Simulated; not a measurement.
# Relaxation around In on the Li site in Li₂O

In on the Li site in Li₂O, a crystal with space group Fm3̄m: charge state +1, in a supercell of 96 atoms whose total spin moment was set to 1 μB. The atoms were relaxed with LDA.

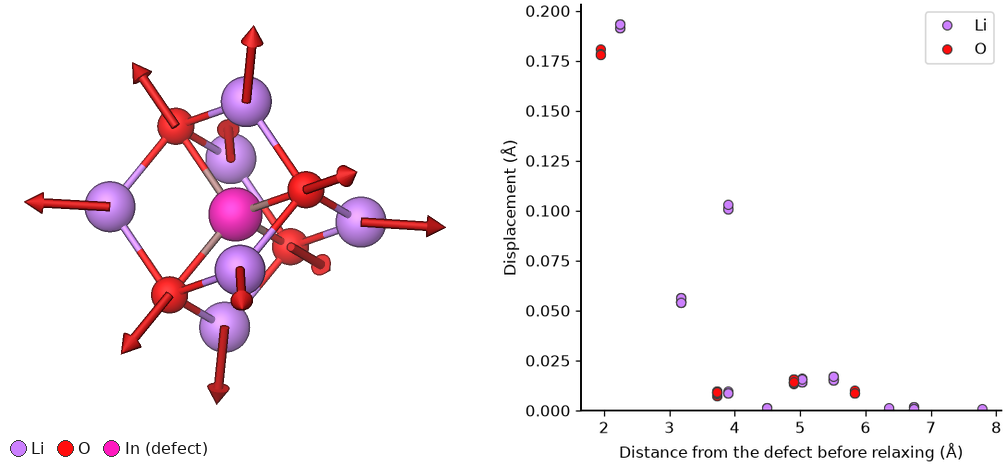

Left: the surroundings of the defect before relaxing, with arrows 8 times as long as the displacements. Right: how far each other atom moves.

The nearest neighbours of the In atom are four O. Their distance from it grows from 1.95 to 2.12 Å on average. The largest displacement of another atom is 0.19 Å; beyond 4.5 Å, half the shortest distance between a defect and its periodic image, no atom moves by more than 0.02 Å.

The run (relaxation of atoms, LDA, spin-polarised, Li63InO32, 96 atoms, charge +1, k-mesh 1×1×1, cutoff 420 eV) took 46 s on 4 threads of Arm Neoverse V2, shared host.
